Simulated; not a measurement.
# Electronic density of states of liquid diethyl ether at 300 K

Liquid diethyl ether at 300 K. The cell, 75 atoms, is a snapshot of molecular dynamics with a classical force field. Calculated with the LDA functional (a plane-wave cutoff of 420 eV and the Γ point alone). The curves show what each element contributes.

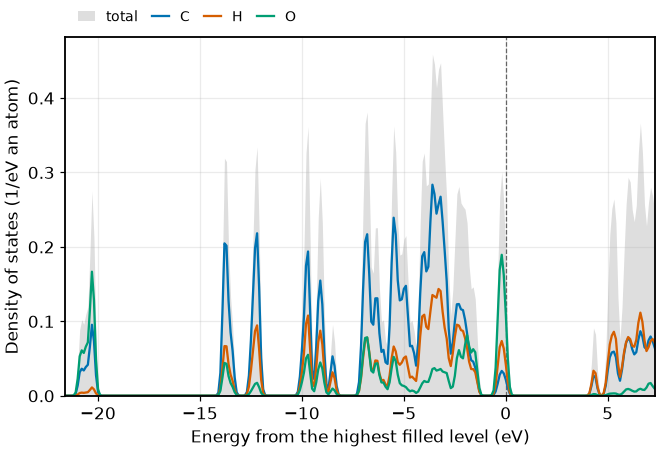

Filled and empty levels are 4.3 eV apart. Only the Γ point was run; other k-points may narrow this a little. The uppermost 1.5 eV of filled states are mostly O p (about 60 %), then H s (25 %) and C p (15 %). In the first eV above the gap, H s has the largest share (about 35 %). Above the gap the curves fall short of the total, since atomic orbitals describe the empty states only in part. LDA as a rule gives too small a gap. This cell is one sample of the disorder; single levels at the edges of the gap, and with them its width, differ from sample to sample.

Cost of the run (SCF and DOS, LDA, H10C4O, 75 atoms, k-mesh 1×1×1, cutoff 420 eV): 3.5 s of wall time on 4 threads of Arm Neoverse V2, shared host.
